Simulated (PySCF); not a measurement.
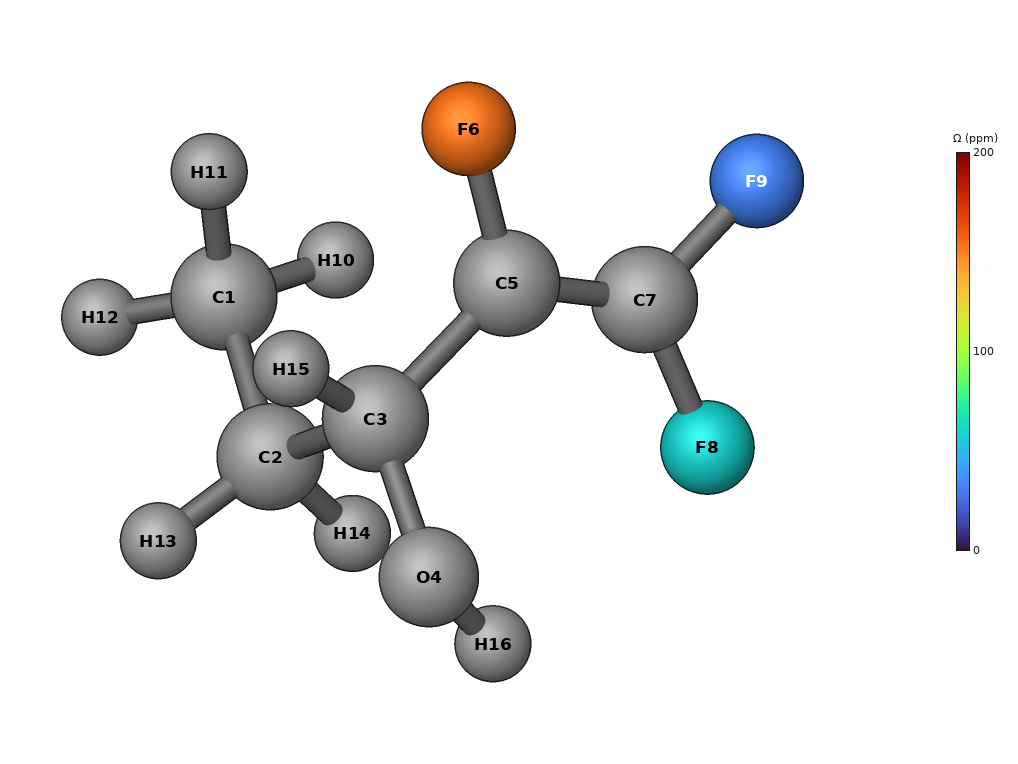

The F atoms are coloured by the span of their shielding tensor. Geometry: a frame of a GFN2-xTB molecular-dynamics simulation, not a minimum. Properties computed with GIAO PBE0/pcSseg-1 NMR shielding, non-relativistic, gas phase (PySCF 2.14.0). Principal shieldings σ11 ≤ σ22 ≤ σ33, span Ω = σ33 − σ11, skew κ = 3(σiso − σ22)/Ω.

Question. Which F atom has the most anisotropic shielding?

Answer. F6, with a span of 153 ppm.

Give the shielding tensors of the F atoms.

```
atom    σ11    σ22    σ33   σiso      Ω      κ
  F6  267.2  384.8  419.7  357.2  152.5  −0.54
  F8  265.5  306.6  324.8  299.0   59.3  −0.39
  F9  257.6  271.6  291.1  273.5   33.5   0.17
```

Shieldings and span in ppm.

The PBE0/pcSseg-1 NMR shielding run behind this (16 atoms in its input) needed 85 s (wall time) on one thread (processor not recorded).
